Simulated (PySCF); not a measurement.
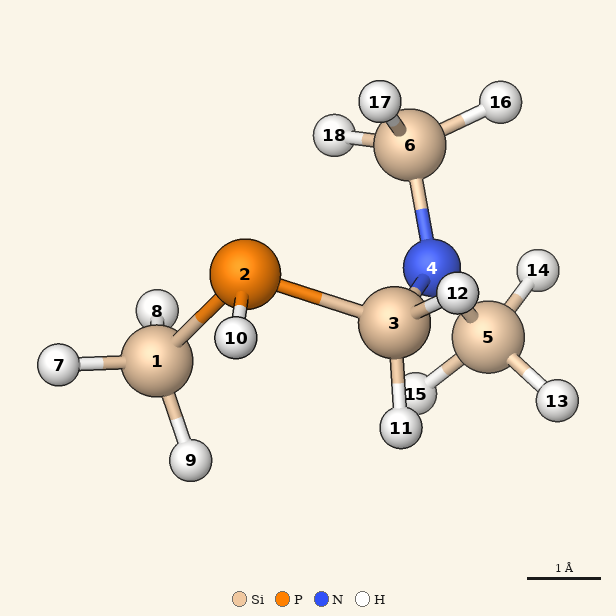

The atoms are numbered. Geometry: an image of a reaction path computed with GFN2-xTB, not a minimum.

Describe the coordination of atom 2.

Answer. P2 has 3 neighbours (Si1 at 2.23, Si3 at 2.23, H10 at 1.38 Å); the arrangement is trigonal pyramidal.

How are the neighbours of atom 5 arranged?

Answer. Si5 has 4 neighbours (N4 at 1.74, H13 at 1.46, H14 at 1.46, H15 at 1.47 Å); the arrangement is tetrahedral.

How are the neighbours of atom 4 arranged?

Answer. N4 has 3 neighbours (Si3 at 1.74, Si5 at 1.74, Si6 at 1.75 Å); the arrangement is trigonal planar.

How are the neighbours of atom 1 arranged?

Answer. Si1 has 4 neighbours (P2 at 2.23, H7 at 1.47, H8 at 1.46, H9 at 1.47 Å); the arrangement is tetrahedral.

What is the dihedral angle Si1–P2–Si3–N4?

Answer. 77° in size, that is gauche.

Run time: the PBE0/pcSseg-1 NMR shielding run behind this (18 atoms in its input) took 90 s of wall time on one thread (processor not recorded).
